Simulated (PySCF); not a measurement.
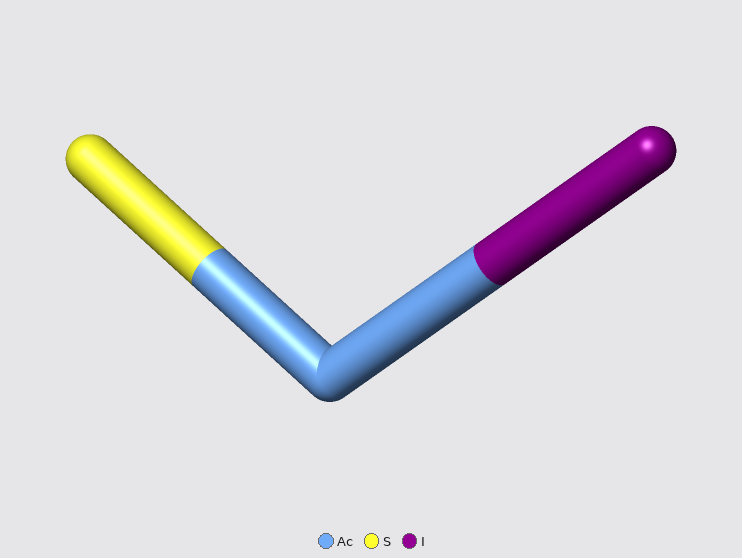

Rendered structure (stick style). Every bond is drawn as one stick, whatever its order.

The species is neutral and a spin singlet.

Which formula does it have?

Answer. AcSI, 3 atoms: 1 actinium, 1 sulfur and 1 iodine.

How many bonds of each kind are drawn?

Answer. 1 Ac–S, 1 Ac–I. Sticks follow a distance rule.

The parts below concern this one geometry. Atoms keep their numbers from picture to picture. The geometry was computed by an optimisation with PBE0/RSC97/def2-SVP with core potentials.

## Geometry

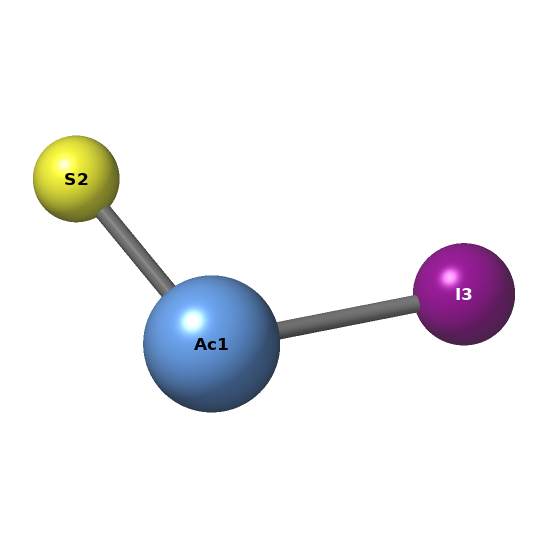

The atoms are numbered.

Which atoms are bonded, and how long are the bonds?

| bond | length (Å) |
| --- | --- |
| Ac1–S2 | 2.480 |
| Ac1–I3 | 3.070 |

## Vibrations

Harmonic vibrations computed with RKS-based PBE0, Ac Stuttgart RSC 1997 with ECP60, S def2-SVP, I def2-SVP with ECP28; scalar-relativistic core potentials; density fitting (PySCF 2.14.0) at a stationary point of the same level.

List the wavenumbers.

Answer. 3 modes: 57, 155, 426 cm⁻¹.

## Dipole moment

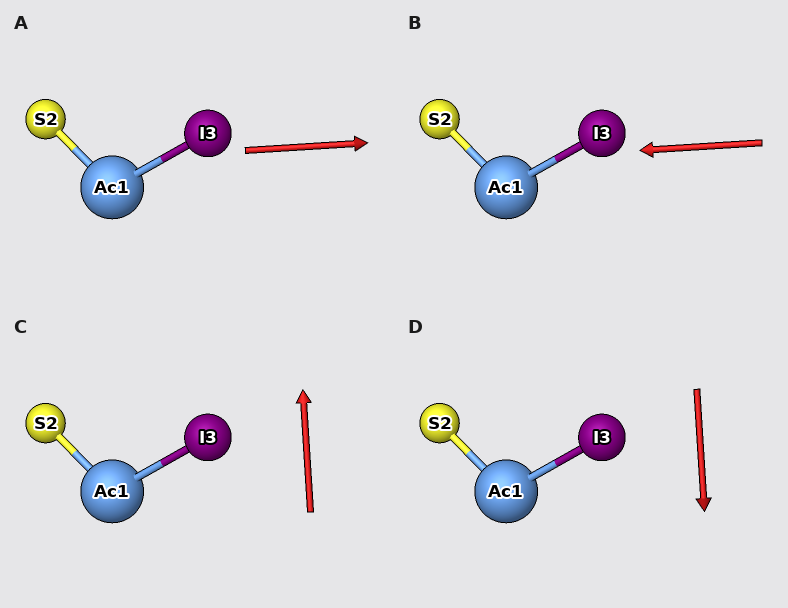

The same molecule four times, each with an arrow. Level of theory: RKS-based PBE0, Ac Stuttgart RSC 1997 with ECP60, S def2-SVP, I def2-SVP with ECP28; scalar-relativistic core potentials; density fitting (PySCF 2.14.0).

Which arrow points along the dipole moment, from the negative to the positive end?

Answer. D. The dipole moment is 8.86 D; it points from the side of S2 to the side of Ac1 (the outermost atoms at the two ends).

## Charges

The questions are on Mulliken charges. Level of theory: RKS-based PBE0, Ac Stuttgart RSC 1997 with ECP60, S def2-SVP, I def2-SVP with ECP28; scalar-relativistic core potentials; density fitting (PySCF 2.14.0).

Give the Mulliken charges atom by atom.

```tsv
atom	value (e)
Ac1	0.58
S2	−0.27
I3	−0.32
```

Mulliken values depend strongly on the basis set and can even reverse the polarity of a bond. The search tried a few shapes and spins; others may lie lower.

The PySCF run behind this (3 atoms in its input) needed 96 s (wall time) on 4 threads (processor not recorded).
